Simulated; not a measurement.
**Zr2N: a failed or faulty run and its cure**

System: Zr2N (slab, 6 atoms in the cell).
Method of the first run: DFT, scan0x, dispersion d3bj, plane waves, PAW, PAW set soft_1.

Text and figures count atoms from 1; the logs count them from 0 in places.

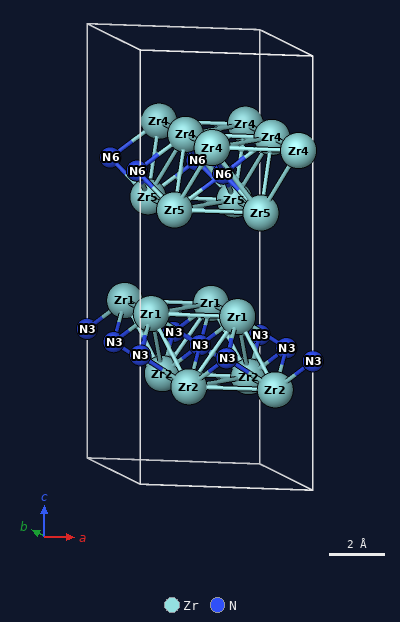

**Figure 1.** The structure (ball-and-stick view of the 2 × 2 repeat of the cell, with the vacuum cut short, seen slightly off an axis; atoms are numbered from 1 in the order of the input).

**Input, the first run**
```yaml
crystal:
  lattice:
    - [3.2174033418, 0.0, 0.0]
    - [-1.6087016709, 2.7863530283, 0.0]
    - [0.0, 0.0, 22.4910054321]
  atoms:
    - { symbol: Zr, position: [0.3333333333, 0.6666666667, 0.311035571] }
    - { symbol: Zr, position: [0.6666666667, 0.3333333333, 0.2000799837] }
    - { symbol: "N", position: [0.0, 0.0, 0.2555577773] }
    - { symbol: Zr, position: [0.8333333333, 1.0, 0.5998400326] }
    - { symbol: Zr, position: [0.5, 1.3333333333, 0.4888844454] }
    - { symbol: "N", position: [1.1666666667, 1.6666666667, 0.544362239] }
basis:
  ecutwfc: 420
kpoints:
  mp_grid: { grid: [12, 12, 1] }
hamiltonian:
  xc: scan0x
  pseudopotentials: { kind: paw, paw: { folder: soft_1 } }
  dispersion: d3bj
scf:
  occupations: { method: gaussian, width: 0.1 }
  max_iter: 50
output:
  forces: true
  eigenvalues: true
efield:
  axis: 3
  dipole_correction: true
  ramp_width: 0.04
```

Launched with:
```bash
dft run input.yaml --threads 1 --pin off --max-ram 3072MiB --backend cpu --events-out ev --progress --plain --runs-dir out
```

Hardware: 1 thread of Arm Neoverse N1, 98 GiB of memory available, shared host.

**Output (the first run)**
```
Error: YAML parse error: error: line 18 column 7: hamiltonian.xc: unknown variant `scan0x`, expected one of `lda`, `lda-pw`, `pw92`, `pbe`, `pbesol`, `rpbe`, `revpbe`, `blyp`, `pbe0`, `revpbe0`, `b3lyp`, `b3lyp5`, `hse06`, `wpbeh`, `hiss`, `lc_wpbe`, `cam_b3lyp`, `hf`, `r2scan`, `r2scanh`, `r2scan0`, `r2scan50`
  --> <input>:18:7
   |
16 |   mp_grid: { grid: [12, 12, 1] }
17 | hamiltonian:
18 |   xc: scan0x
   |       ^ hamiltonian.xc: unknown variant `scan0x`, expected one of `lda`, `lda-pw`, `pw92`, `pbe`, `pbesol`, `rpbe`, `revpbe`, `blyp`, `pbe0`, `revpbe0`, `b3lyp`, `b3lyp5`, `hse06`, `wpbeh`, `hiss`, `lc_wpbe`, `cam_b3lyp`, `hf`, `r2scan`, `r2scanh`, `r2scan0`, `r2scan50`
19 |   pseudopotentials: { kind: paw, paw: { folder: soft_1 } }
20 |   dispersion: d3bj
   |
```

Question: What went wrong, and how is the input to be mended?

Answer: A setting was made wrong on purpose: an unknown functional (`hamiltonian.xc`). The program refused the input: “YAML parse error: error: line 18 column 7: hamiltonian.xc: unknown variant `scan0x`, expected one of `lda`, `lda-pw`, `pw92`, `pbe`, `pbesol`, `rpbe`, `revpbe`, `blyp`, `pbe0`, `revpbe0`, `b3lyp`, `b3lyp5`, `hse06`, `wpbeh`, `hiss`, `lc_wpbe`, `cam_b3lyp`, `hf`, `r2scan`, `r2scanh`, `r2scan0`, `r2scan50` …”

A run of the same system that converges differs from this input as follows (lines with − go, lines with + come):
```diff
-  xc: scan0x
+  xc: pbe
-  max_iter: 50
```

**Output, shortened to warnings, some set-up lines, iterations and results (the second run)**
```
WARN: efield: at this solve's end the planar-averaged density reaches 1.20e-5 e/Å³ inside the ramp window [0.8355, 0.9644] (bound 1e-5 e/Å³); the window's nearer edge stands 5.30 Å from this solve's nearest atom along the axis. Its work functions, free energy, forces, stress, dipole, levels and responses can be off, and this figure does not tell by how much. A short vacuum, a low `basis.ecutwfc` …
Basis set: ecut = 420 eV, 3987 PW (Γ), exchange–correlation on 48×48×320 points (8 copies of the dense FFT grid, shifted against one another)
Symmetry: 1 space group operations
k-points: 74 of 144 (time reversal used)
Initial density: superposition of atomic densities (neutral atoms: chi_scale 0, normalization atom)
[...]
SCF iter   1: F=—  HF=-17516.315219 eV  |F-HF|=—  |Δ(HF+E_count)|=         —  Δρ=8.39e-2  dr2=3.87e1  ethr=3.10e-3  p=-0.000 e·Å  D=-7.19e-8 V/Å  ΔV_dip=0.00 eV  …
SCF iter   2: F=—  HF=-17509.249983 eV  |F-HF|=—  |Δ(HF+E_count)|=    7.07e0  Δρ=2.76e-2  dr2=1.64e0  ethr=3.10e-3  p=-0.001 e·Å  D=-6.69e-4 V/Å  ΔV_dip=0.02 eV  …
SCF iter   3: F=—  HF=-17509.293400 eV  |F-HF|=—  |Δ(HF+E_count)|=   4.34e-2  Δρ=1.21e-2  dr2=3.92e-1  ethr=2.83e-3  p=-0.001 e·Å  D=-9.09e-4 V/Å  ΔV_dip=0.02 eV  …
SCF iter   4: F=—  HF=-17509.199450 eV  |F-HF|=—  |Δ(HF+E_count)|=   9.39e-2  Δρ=4.86e-3  dr2=8.93e-2  ethr=6.77e-4  p=-0.000 e·Å  D=-3.69e-4 V/Å  ΔV_dip=0.01 eV  …
SCF iter   5: F=—  HF=-17509.191414 eV  |F-HF|=—  |Δ(HF+E_count)|=   8.04e-3  Δρ=1.26e-3  dr2=1.53e-2  ethr=1.54e-4  p=-0.000 e·Å  D=-3.36e-4 V/Å  ΔV_dip=0.01 eV  …
SCF iter   6: F=—  HF=-17509.191482 eV  |F-HF|=—  |Δ(HF+E_count)|=   6.83e-5  Δρ=2.87e-4  dr2=2.47e-4  ethr=2.64e-5  p=-0.000 e·Å  D=-2.51e-4 V/Å  ΔV_dip=0.01 eV  …
SCF iter   7: F=—  HF=-17509.191575 eV  |F-HF|=—  |Δ(HF+E_count)|=   9.27e-5  Δρ=1.54e-4  dr2=6.94e-5  ethr=4.26e-7  p=-0.000 e·Å  D=-3.01e-4 V/Å  ΔV_dip=0.01 eV  …
SCF iter   8: F=—  HF=-17509.191462 eV  |F-HF|=—  |Δ(HF+E_count)|=   1.13e-4  Δρ=6.19e-5  dr2=2.31e-5  ethr=1.20e-7  p=-0.000 e·Å  D=-3.16e-4 V/Å  ΔV_dip=0.01 eV  …
SCF iter   9: F=—  HF=-17509.191464 eV  |F-HF|=—  |Δ(HF+E_count)|=   2.31e-6  Δρ=2.83e-5  dr2=2.79e-6  ethr=3.99e-8  p=-0.000 e·Å  D=-3.43e-4 V/Å  ΔV_dip=0.01 eV  …
SCF iter  10: F=—  HF=-17509.191464 eV  |F-HF|=—  |Δ(HF+E_count)|=   2.03e-7  Δρ=8.04e-6  dr2=1.76e-7  ethr=4.81e-9  p=-0.000 e·Å  D=-3.46e-4 V/Å  ΔV_dip=0.01 eV  …
SCF iter  11: F=-17509.191464 eV  HF=-17509.191464 eV  |F-HF|=6.16e-9  |Δ(HF+E_count)|=   1.34e-7  Δρ=3.01e-6  dr2=2.07e-8  ethr=1.72e-10  p=-0.000 e·Å  D=-3.51e-4 V/Å  …
SCF 1 converged in 11 iterations: F = -17509.191464 eV  dr2 = 2.07e-8
SCF converged after 11 iterations
Free energy (F): -17509.191464 eV
Harris-Foulkes:  -17509.191464 eV  (|F-HF|=6.16e-9)
Internal energy: -17509.148424 eV  (E = F + TS)
E sigma→0 (E₀):  -17509.169944 eV
Entropy (-TS):   -0.043040 eV (-7.173 meV/atom)
Fermi energy:    5.204302 eV
Dipole field:    D = -0.000295 V/Å  (p = -0.000328 e·Å, saw-weighted, corrected)
Work function:   Φ+ = 4.4791 eV   Φ− = 4.4726 eV
Levels:          The Fermi level and band energies are counted from a zero that moves with the ramp; work functions are not
Vacuum region:   at the solve's end the planar-averaged density reaches 1.20e-5 e/Å³ inside the ramp window [0.8355, 0.9644] (bound 1e-5 e/Å³)
--- Per-component energies (eV) ---
  E_band       = -879.451313
  E_kinetic    = 1524.867208
  E_local      = -31636.656750  (includes V_loc(G=0)·N_el)
  E_nonlocal   = 367.414359
  E_hartree    = 15082.557046
  E_xc         = -738.633369
  E_vxc        = -883.300683  (∫ρ·V_xc dr)
  E_paw        = -12110.880377  (= ΣΔE_a)
  E_vpaw       = -416.887753  (= ΣTr[D̂ρ^β])
  E_aug_tail   = 0.001610  (compensation charges beyond the density's cutoff)
  E_efield     = 0.000000  (sawtooth field / dipole correction)
  E_vefield    = 0.000000  (∫n·V_field dr)
  E_ewald      = 10004.087238
  E_disp       = -1.905388  (pairwise vdW)
  E_smearing   = -0.043040  (= −TS)
  E_closure    = -0.000000  (closes the sum)
  Σ components = -17509.191464   (vs F -17509.191464, Δ=0.00e0)
--- Forces (eV/Å), atoms counted from 1 ---
  atom   1  Zr    -0.00938999     0.00335635     1.17803524
  atom   2  Zr    -0.01697734    -0.00083122    -0.08453751
  atom   3  N      0.01783344     0.00070014     0.03296058
  atom   4  Zr    -0.01345087    -0.00595948     0.03736337
  atom   5  Zr     0.00750034    -0.00354820    -1.18951466
  atom   6  N      0.01449815     0.00628143     0.02567430
  max |Σ_I F_I| component: 1.87e-5 eV/Å
```

**The two runs side by side**

```tsv
quantity	the first run	the second run
outcome	refused	converged
free energy per atom (eV)	–	−2918.1986
gap on the mesh (eV)	–	0.00
work function (eV)	–	4.48
largest force (eV/Å)	–	1.190
SCF iterations	–	11
irreducible k-points	–	74
plane waves at Γ	–	3987
```

Notes on the second run: The program warns: the density in the vacuum is higher than it should be, so vacuum levels may be off.
